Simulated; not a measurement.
**Geometry relaxation, with input and output: Hf**

System: Hf (P6₃/mmc, 2 atoms in the cell).
Method: DFT, PBE, PAW with the program's default frozen-core files, scalar-relativistic, no spin polarisation.

The structure was built on a prototype by a generator; it need not be a known phase. It belongs to a series of runs on one base structure; here: bulk cell relaxed. Figures and captions count atoms from 1; the log counts them from 0 in places.

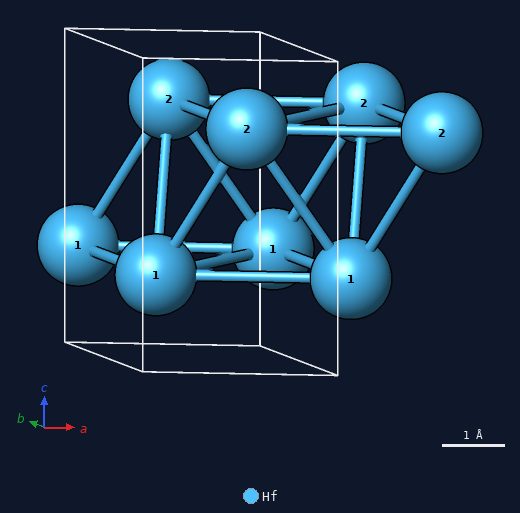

Figure 1. The structure as given in the input (ball-and-stick view of the cell of the calculation, repeated 2 × 2 × 1, seen slightly off an axis; atoms are numbered from 1 in the order of the input).

**Summary**

| quantity | value |
| --- | --- |
| outcome | converged |
| space group (tolerance 0.01 Å) | P6₃/mmc (194) |
| electrons treated | 52 |
| free energy | −31442.7307 eV |
| Fermi energy | 19.763 eV |
| pressure | 0.04 GPa |
| final volume | 45.05 Å³ |
| largest force (length of the vector) at the end | under 0.001 eV/Å |
| final cell | a = 3.203 Å, b = 3.203 Å, c = 5.070 Å, α = 90.00°, β = 90.00°, γ = 120.00° |
| hardware | 1 thread of Intel Xeon (Sapphire Rapids), 64 GiB of memory available, shared host |
| wall time | 27 s |
| peak memory | 0.51 GiB |

**Notes**

Spin–orbit coupling is left out, which matters for Hf.

**Input file**
```yaml
crystal:
  lattice:
    - [3.1801497063, 0.0, 0.0]
    - [-1.5900748532, 2.7540904335, 0.0]
    - [0.0, 0.0, 5.1518425242]
  atoms:
    - { symbol: Hf, position: [0.3333333333, 0.6666666667, 0.25] }
    - { symbol: Hf, position: [0.6666666667, 0.3333333333, 0.75] }
kpoints:
  mp_grid: { grid: [16, 16, 9] }
scf:
  occupations: { method: fermi_dirac, width: 0.05 }
hamiltonian:
  xc: pbe
  pseudopotentials: { kind: paw }
output:
  forces: true
  stress: true
relax:
  f_tol: 0.005
  max_steps: 40
  cell: {}
```

Command:
```bash
dft run input.yaml --threads 1 --pin off --max-ram 3584MiB --backend cpu --events-out ev --progress --plain --runs-dir out
```

**The program's output**
```
Engine: dft, x86_64-unknown-linux-gnu
Pseudopotentials: kind: paw
Pseudopotential: Hf, paw, valence charge 26, recommended cutoff 420 eV (normal), Hf.paw
Functional definition: PBE
  parameter kappa = 0.804
  parameter beta = 0.06672455060314922
  exchange = pbe_x(kappa = kappa, mu = beta*pi^2/3)
  correlation = pbe_c(beta = beta)
Crystal: 2 atoms, lattice volume = 45.122 Å³
Basis set: ecut = 420 eV, 881 PW (Γ), exchange–correlation on 48×48×72 points (8 copies of the dense FFT grid, shifted against one another)
Bands: 32, of which v1, the nominal top of the filled ones, is band 26 counted from 1 (25 counted from 0)
Symmetry: 24 space group operations
Space group: P63/mmc (ITA 194), of the structure as read, at distance tolerance 3.6e-5 Å
k-points: 150 of 2304
Non-local potential: Hf, projectors of the file, l = 0: 3, l = 1: 2, l = 2: 2, l = 3: 3
PAW form: soft (Blöchl's): semilocal exchange-correlation on the pseudo side does not see the compensation charge
PAW one-centre angular grid: Hf, 590 points (default); XC on 64 Gauss nodes
Initial density: superposition of atomic densities (neutral atoms: chi_scale 0, normalization atom), corrected by the library's trained network
Initial wavefunctions: pseudopotential atomic-orbital guess
Functional: x = pbe(κ = 0.804, μ = 0.2195149727645171), c = pbe(β = 0.06672455060314922)
SCF iter   1: F=—  HF=-31442.723916 eV  |F-HF|=—  |Δ(HF+E_count)|=         —  Δρ=3.12e-3  dr2=2.42e-3  ethr=1.77e-3  ⟨swp⟩=4.4  Hψ=15858  notcnv=0
preconditioner: auto → Kerker (q_TF=auto, 2.794 Å⁻¹)  [metal: Δε(μ)=0.004 eV  Ē_g=17.558 eV  σ=0.050 eV  W_gap=0.02  n_scr=22 (ndim 8)  ℏωp=38.3 eV  f_vac=0.000  D(μ)=1.44/eV (n_scr^D=8)]
SCF iter   2: F=—  HF=-31442.724223 eV  |F-HF|=—  |Δ(HF+E_count)|=   3.07e-4  Δρ=1.98e-3  dr2=1.09e-3  ethr=4.65e-6  ⟨swp⟩=2.0  Hψ=6695  notcnv=0
SCF iter   3: F=—  HF=-31442.724392 eV  |F-HF|=—  |Δ(HF+E_count)|=   1.69e-4  Δρ=3.36e-4  dr2=4.48e-5  ethr=2.10e-6  ⟨swp⟩=3.0  Hψ=8734  notcnv=0
SCF iter   4: F=—  HF=-31442.724391 eV  |F-HF|=—  |Δ(HF+E_count)|=   1.60e-6  Δρ=1.95e-4  dr2=9.75e-6  ethr=8.62e-8  ⟨swp⟩=2.0  Hψ=8704  notcnv=0
SCF iter   5: F=—  HF=-31442.724389 eV  |F-HF|=—  |Δ(HF+E_count)|=   1.81e-6  Δρ=5.31e-5  dr2=6.96e-7  ethr=1.88e-8  ⟨swp⟩=2.0  Hψ=7519  notcnv=0
SCF iter   6: F=-31442.724389 eV  HF=-31442.724389 eV  |F-HF|=9.31e-10  |Δ(HF+E_count)|=   4.42e-7  Δρ=1.39e-5  dr2=5.55e-8  ethr=1.92e-10  ⟨swp⟩=5.4  Hψ=20868  notcnv=0
SCF 1 converged in 6 iterations: F = -31442.724389 eV  dr2 = 5.55e-8
  greatest PAW one-centre occupation: 0.998 electrons in one spin orbital (limit 2), on the Hf atom at site 1 (counted from 0), in its partial waves of l = 0
relax step   1: F+E_penalty+E_count = -31442.72438914 eV  Δ(F+E_penalty+E_count) = +0.000e0 eV  max|allowed force component| = 2.128e-16 eV/Å  Δτ_max = 0.0000 Å  P = -0.156 GPa  Ω = 45.122 Å³  (6 SCF iters, dr2 threshold 1.00e-7 eV, accepted)
Crystal: 2 atoms, lattice volume = 44.958 Å³
Initial density: handed on by an earlier stage of this run
Initial wavefunctions: those handed on with the density
iter 1 solved again at ethr=4.08e-7 eV; its pass at ethr=3.10e-3 eV (dr2=2.12e-4 eV) is discarded
SCF iter   1: F=—  HF=-31442.730012 eV  |F-HF|=—  |Δ(HF+E_count)|=         —  Δρ=1.17e-3  dr2=2.34e-4  ethr=4.08e-7  ⟨swp⟩=3.0  Hψ=30423  notcnv=0
preconditioner: auto → Kerker (q_TF=auto, 2.795 Å⁻¹)  [metal: Δε(μ)=0.009 eV  Ē_g=17.569 eV  σ=0.050 eV  W_gap=0.05  n_scr=22 (ndim 8)  ℏωp=38.4 eV  f_vac=0.000  D(μ)=1.52/eV (n_scr^D=8)]
SCF iter   2: F=—  HF=-31442.729994 eV  |F-HF|=—  |Δ(HF+E_count)|=   1.83e-5  Δρ=6.78e-4  dr2=9.47e-5  ethr=4.08e-7  ⟨swp⟩=1.0  Hψ=4800  notcnv=0
SCF iter   3: F=—  HF=-31442.730009 eV  |F-HF|=—  |Δ(HF+E_count)|=   1.56e-5  Δρ=7.21e-5  dr2=2.25e-6  ethr=1.82e-7  ⟨swp⟩=2.5  Hψ=7344  notcnv=0
SCF iter   4: F=—  HF=-31442.730007 eV  |F-HF|=—  |Δ(HF+E_count)|=   2.22e-6  Δρ=6.05e-5  dr2=9.32e-7  ethr=4.33e-9  ⟨swp⟩=2.0  Hψ=8753  notcnv=0
SCF iter   5: F=-31442.730007 eV  HF=-31442.730007 eV  |F-HF|=9.23e-9  |Δ(HF+E_count)|=   2.71e-7  Δρ=1.45e-5  dr2=8.56e-8  ethr=3.85e-10  ⟨swp⟩=3.7  Hψ=22879  notcnv=0
SCF 2 converged in 5 iterations: F = -31442.730007 eV  dr2 = 8.56e-8
relax step   2: F+E_penalty+E_count = -31442.73000683 eV  Δ(F+E_penalty+E_count) = -5.618e-3 eV  max|allowed force component| = 2.776e-17 eV/Å  Δτ_max = 0.0000 Å  P = +0.281 GPa  Ω = 44.958 Å³  energy of the carried Pulay correction = +4.744e-5 eV  (5 SCF iters, dr2 threshold 2.00e-7 eV, accepted)
Crystal: 2 atoms, lattice volume = 45.123 Å³
iter 1 solved again at ethr=1.06e-8 eV; its pass at ethr=3.10e-3 eV (dr2=5.51e-6 eV) is discarded
SCF iter   1: F=—  HF=-31442.730645 eV  |F-HF|=—  |Δ(HF+E_count)|=         —  Δρ=2.78e-4  dr2=9.81e-6  ethr=1.06e-8  ⟨swp⟩=4.0  Hψ=28552  notcnv=0
preconditioner: auto → Kerker (q_TF=auto, 2.794 Å⁻¹)  [metal: Δε(μ)=0.010 eV  Ē_g=17.572 eV  σ=0.050 eV  W_gap=0.05  n_scr=22 (ndim 8)  ℏωp=38.3 eV  f_vac=0.000  D(μ)=1.52/eV (n_scr^D=8)]
SCF iter   2: F=—  HF=-31442.730674 eV  |F-HF|=—  |Δ(HF+E_count)|=   2.86e-5  Δρ=1.55e-4  dr2=3.64e-6  ethr=1.06e-8  ⟨swp⟩=2.0  Hψ=8616  notcnv=0
SCF iter   3: F=—  HF=-31442.730675 eV  |F-HF|=—  |Δ(HF+E_count)|=   6.48e-7  Δρ=4.10e-5  dr2=4.52e-7  ethr=6.99e-9  ⟨swp⟩=2.0  Hψ=7450  notcnv=0
SCF iter   4: F=-31442.730674 eV  HF=-31442.730674 eV  |F-HF|=6.46e-8  |Δ(HF+E_count)|=   3.22e-7  Δρ=1.70e-5  dr2=1.05e-7  ethr=3.85e-10  ⟨swp⟩=4.9  Hψ=19501  notcnv=0
SCF 3 converged in 4 iterations: F = -31442.730674 eV  dr2 = 1.05e-7
relax step   3: F+E_penalty+E_count = -31442.73067428 eV  Δ(F+E_penalty+E_count) = -6.674e-4 eV  max|allowed force component| = 1.943e-16 eV/Å  Δτ_max = 0.0000 Å  P = -0.126 GPa  Ω = 45.123 Å³  energy of the carried Pulay correction = +7.329e-7 eV  (4 SCF iters, dr2 threshold 2.00e-7 eV, accepted)
Crystal: 2 atoms, lattice volume = 45.053 Å³
iter 1 solved again at ethr=8.35e-10 eV; its pass at ethr=3.10e-3 eV (dr2=4.34e-7 eV) is discarded
SCF iter   1: F=—  HF=-31442.730684 eV  |F-HF|=—  |Δ(HF+E_count)|=         —  Δρ=5.15e-5  dr2=5.06e-7  ethr=8.35e-10  ⟨swp⟩=3.0  Hψ=26210  notcnv=0
preconditioner: auto → Kerker (q_TF=auto, 2.794 Å⁻¹)  [metal: Δε(μ)=0.010 eV  Ē_g=17.570 eV  σ=0.050 eV  W_gap=0.05  n_scr=22 (ndim 8)  ℏωp=38.3 eV  f_vac=0.000  D(μ)=1.51/eV (n_scr^D=8)]
SCF iter   2: F=—  HF=-31442.730713 eV  |F-HF|=—  |Δ(HF+E_count)|=   2.88e-5  Δρ=2.33e-5  dr2=1.19e-7  ethr=8.35e-10  ⟨swp⟩=2.0  Hψ=8688  notcnv=0
SCF iter   3: F=—  HF=-31442.730713 eV  |F-HF|=—  |Δ(HF+E_count)|=   2.81e-9  Δρ=1.08e-5  dr2=2.96e-8  ethr=8.34e-11  ⟨swp⟩=5.0  Hψ=19034  notcnv=0
SCF iter   4: F=-31442.730713 eV  HF=-31442.730713 eV  |F-HF|=6.08e-9  |Δ(HF+E_count)|=   1.01e-8  Δρ=5.20e-6  dr2=9.22e-9  ethr=5.69e-11  ⟨swp⟩=4.9  Hψ=17731  notcnv=0
SCF 4 converged in 4 iterations: F = -31442.730713 eV  dr2 = 9.22e-9
relax step   4: F+E_penalty+E_count = -31442.73071258 eV  Δ(F+E_penalty+E_count) = -3.831e-5 eV  max|allowed force component| = 4.626e-17 eV/Å  Δτ_max = 0.0000 Å  P = +0.038 GPa  Ω = 45.053 Å³  energy of the carried Pulay correction = +2.027e-5 eV  (4 SCF iters, dr2 threshold 4.34e-8 eV, accepted)
Initial wavefunctions: pseudopotential atomic-orbital guess (no wavefunctions were taken with the density)
iter 1 solved again at ethr=4.58e-9 eV; its pass at ethr=3.10e-3 eV (dr2=2.38e-6 eV) is discarded
SCF iter   1: F=—  HF=-31442.730669 eV  |F-HF|=—  |Δ(HF+E_count)|=         —  Δρ=1.54e-5  dr2=1.92e-8  ethr=4.58e-9  ⟨swp⟩=3.9  Hψ=32246  notcnv=0
preconditioner: auto → Kerker (q_TF=auto, 2.794 Å⁻¹)  [metal: Δε(μ)=0.010 eV  Ē_g=17.571 eV  σ=0.050 eV  W_gap=0.05  n_scr=22 (ndim 8)  ℏωp=38.3 eV  f_vac=0.000  D(μ)=1.51/eV (n_scr^D=8)]
SCF iter   2: F=—  HF=-31442.730698 eV  |F-HF|=—  |Δ(HF+E_count)|=   2.90e-5  Δρ=8.28e-6  dr2=5.47e-9  ethr=3.69e-11  ⟨swp⟩=2.2  Hψ=8794  notcnv=0
SCF iter   3: F=—  HF=-31442.730698 eV  |F-HF|=—  |Δ(HF+E_count)|=   2.57e-8  Δρ=2.49e-6  dr2=1.30e-9  ethr=1.05e-11  ⟨swp⟩=2.2  Hψ=8449  notcnv=0
SCF iter   4: F=—  HF=-31442.730698 eV  |F-HF|=—  |Δ(HF+E_count)|=  9.82e-10  Δρ=9.16e-7  dr2=2.89e-10  ethr=2.50e-12  ⟨swp⟩=2.0  Hψ=8698  notcnv=0
SCF iter   5: F=-31442.730698 eV  HF=-31442.730698 eV  |F-HF|=1.09e-11  |Δ(HF+E_count)|=  4.00e-11  Δρ=1.95e-7  dr2=9.65e-12  ethr=1.00e-12  ⟨swp⟩=5.4  Hψ=26911  notcnv=0
SCF 5 converged in 5 iterations: F = -31442.730698 eV  dr2 = 9.65e-12
relax step   5: F+E_penalty+E_count = -31442.73069804 eV  Δ(F+E_penalty+E_count) = +1.455e-5 eV  max|allowed force component| = 8.327e-17 eV/Å  Δτ_max = 0.0000 Å  P = +0.038 GPa  Ω = 45.053 Å³  stress off target by 4.85e-2 GPa  SCF on the basis re-selected at this cell (its energy is not comparable with the rows above)  (5 SCF iters)
```

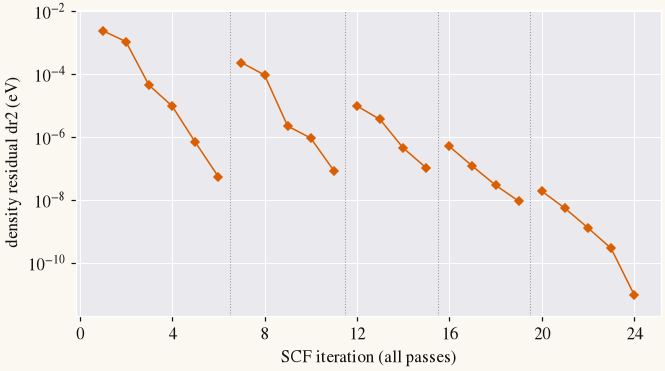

Figure 2. Convergence of the self-consistent field: density residual dr2 against the SCF iteration. The dotted lines part the SCF passes of the relaxation: geometry steps, rejected trials and re-solves on a re-selected basis. The 5 passes take 4 to 6 iterations each, 24 in all.

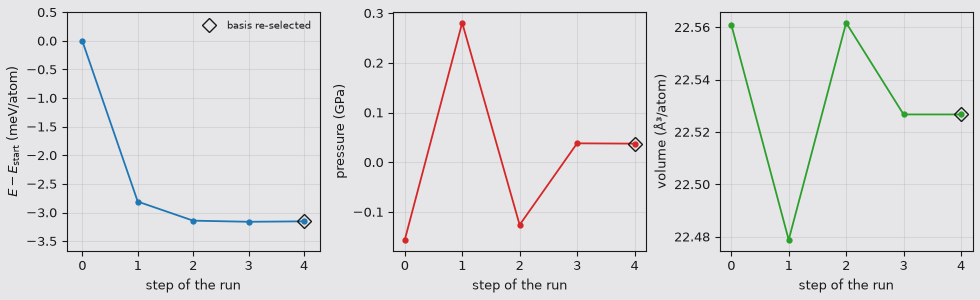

Figure 3. Progress of the relaxation, step by step (the first geometry is step 0 here and step 1 in the log).

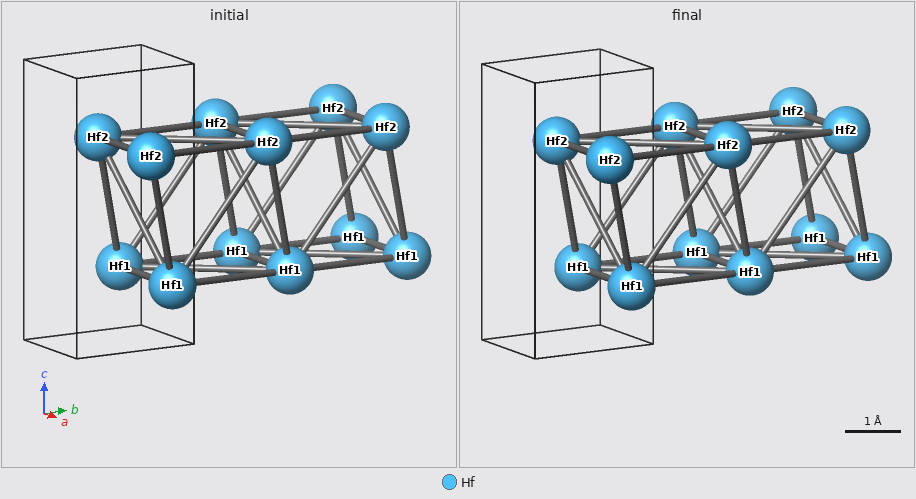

Figure 4. Before (left) and after (right) the relaxation, at one scale (ball-and-stick view of the cell of the calculation, repeated 2 × 3 × 1, seen slightly off an axis). Over 3 geometry steps the energy falls by 3.2 meV per atom. All forces vanish by symmetry, so only the cell relaxes. Pressure: −0.16 GPa at the start and 0.04 GPa at the end. The atoms keep their places relative to the cell (all moves are under 0.005 Å). The volume changes by −0.2 %, with a = b 3.180 → 3.203 Å (+0.7 %), c 5.152 → 5.070 Å (−1.6 %). Among the contacts that change: Hf1–Hf2 3.163 → 3.138 Å, Hf1–Hf1 3.180 → 3.203 Å. The space group stays P6_3/mmc (No. 194). A last SCF at the same geometry on a re-selected plane-wave basis shifts the energy by +0.0 meV per atom. (Atoms are counted from 1 in the order of the input.)

```
basis re-selected at this cell: Δ(F+E_penalty+E_count) = +1.455e-5 eV, ΔP = -0.001 GPa vs the last step (what re-selecting the basis moved, of the pressure what is left beyond the Pulay correction that the steps carried, after the strain that the cell walked since its last selection, with what the two solves' SCF thresholds leave and, on support functions, any second-order correction that the steps lacked; it is no measure of the basis error at this ecutwfc). This SCF's stress stands 4.85e-2 GPa from its target on what of the cell is left free (relax.cell.stress_tol is 5.00e-2 GPa) and its largest allowed force component is 8.33e-17 eV/Å (relax.f_tol is 5.00e-3 eV/Å): within both
SCF converged after 5 iterations
Free energy (F): -31442.730698 eV
Harris-Foulkes:  -31442.730698 eV  (|F-HF|=1.09e-11)
Internal energy: -31442.718028 eV  (E = F + TS)
E sigma→0 (E₀):  -31442.724363 eV
Entropy (-TS):   -0.012671 eV (-6.335 meV/atom)
Fermi energy:    19.763024 eV
--- Per-component energies (eV) ---
  E_band       = 63.945742
  E_kinetic    = 847.946564
  E_local      = -10179.297268  (includes V_loc(G=0)·N_el)
  E_nonlocal   = -2488.743279
  E_hartree    = 4786.154966
  E_xc         = -600.142004
  E_vxc        = -532.270874  (∫ρ·V_xc dr)
  E_paw        = -13855.531316  (= ΣΔE_a)
  E_vpaw       = 2844.000505  (= ΣTr[D̂ρ^β])
  E_aug_tail   = -0.000002  (compensation charges beyond the density's cutoff)
  E_ewald      = -9953.105687
  E_smearing   = -0.012671  (= −TS)
  E_closure    = -0.000000  (closes the sum)
  Σ components = -31442.730698   (vs F -31442.730698, Δ=0.00e0)
--- Forces (eV/Å), atoms counted from 1 ---
  atom   1  Hf    -0.00000000     0.00000000     0.00000000
  atom   2  Hf     0.00000000     0.00000000    -0.00000000
  max |Σ_I F_I| component: 7.40e-17 eV/Å
--- Stress (GPa, compression-positive) ---
        0.048505       0.000000       0.000000
        0.000000       0.048505       0.000000
        0.000000       0.000000       0.015491
  P = ⅓ Tr σ = 0.0375 GPa (0.375 kbar)
--- Relaxed structure (4 steps of the walk, 4 accepted, 1 SCFs on fresh bases) ---
  F+E_penalty+E_count = -31442.73069804 eV   max|allowed force component| = 8.327e-17 eV/Å   (the final SCF, on the basis selected at the relaxed cell)
  cell:  # Å, volume = 45.0534 Å³
    - [3.2031969921313177, 2.9076638750664114e-11, 0.0]
    - [-1.60159849609084, 2.7740499684970854, 0.0]
    - [0.0, 0.0, 5.070249549599833]
  atoms:
    - { symbol: Hf, position: [0.3333333333333332, 0.6666666666666664, 0.24999999999999997] }
    - { symbol: Hf, position: [0.6666666666666665, 0.33333333333333326, 0.7499999999999999] }
```

**Trajectory as extended XYZ (Å, eV, eV/Å), 5 frames, from step=1 to step=5**
```
2
Lattice="3.1801 0.0000 0.0000 -1.5901 2.7541 0.0000 0.0000 0.0000 5.1518" Properties=species:S:1:pos:R:3:forces:R:3 step=1 energy=-31442.72439 pressure_GPa=-0.16
Hf    0.0000    1.8361    1.2880    0.0000   0.0000   0.0000
Hf    1.5901    0.9180    3.8639    0.0000   0.0000   0.0000
2
Lattice="3.2092 0.0000 0.0000 -1.6046 2.7793 0.0000 0.0000 0.0000 5.0405" Properties=species:S:1:pos:R:3:forces:R:3 step=2 energy=-31442.73001 pressure_GPa=0.28
Hf    0.0000    1.8529    1.2601    0.0000   0.0000   0.0000
Hf    1.6046    0.9264    3.7803    0.0000   0.0000   0.0000
2
Lattice="3.2053 0.0000 0.0000 -1.6027 2.7759 0.0000 0.0000 0.0000 5.0714" Properties=species:S:1:pos:R:3:forces:R:3 step=3 energy=-31442.73067 pressure_GPa=-0.13
Hf    0.0000    1.8506    1.2679    0.0000   0.0000   0.0000
Hf    1.6027    0.9253    3.8036    0.0000   0.0000   0.0000
2
Lattice="3.2032 0.0000 0.0000 -1.6016 2.7740 0.0000 0.0000 0.0000 5.0702" Properties=species:S:1:pos:R:3:forces:R:3 step=4 energy=-31442.73071 pressure_GPa=0.04
Hf    0.0000    1.8494    1.2676    0.0000   0.0000   0.0000
Hf    1.6016    0.9247    3.8027    0.0000   0.0000   0.0000
2
Lattice="3.2032 0.0000 0.0000 -1.6016 2.7740 0.0000 0.0000 0.0000 5.0702" Properties=species:S:1:pos:R:3:forces:R:3 step=5 energy=-31442.73070 pressure_GPa=0.04
Hf    0.0000    1.8494    1.2676    0.0000   0.0000   0.0000
Hf    1.6016    0.9247    3.8027    0.0000   0.0000   0.0000
```
